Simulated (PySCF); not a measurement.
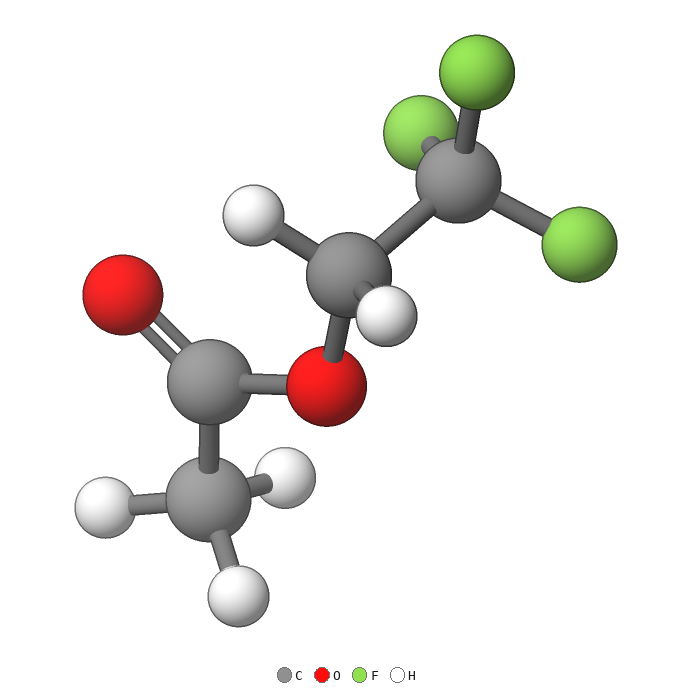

The computed structure is the end point of a PBE0-D3(BJ)/def2-SVP optimisation. No frequency run is at hand to confirm it as a minimum. Properties computed with ωB97X-D/def2-SVPD, gas phase (PySCF 2.14.0). Excitations: vertical, linear response.

Predict the main results.

The species is C4H5F3O2 (`CC(=O)OCC(F)(F)F`).
- dipole moment: 2.45 D
- HOMO energy (Kohn–Sham orbital): −10.58 eV
- LUMO energy (Kohn–Sham orbital): 1.61 eV
- HOMO–LUMO gap: 12.20 eV
- mean static polarisability: 58.1 bohr³
- lowest vertical singlet excitation: 6.05 eV
- its oscillator strength: 0.001
- brightest of the 10 lowest singlets: 9.99 eV
- its oscillator strength: 0.11

Timing: the TDDFT wB97X-D/def2-SVPD run behind this (14 atoms in its input) needed 2.9 min of wall time on one thread (processor not recorded).
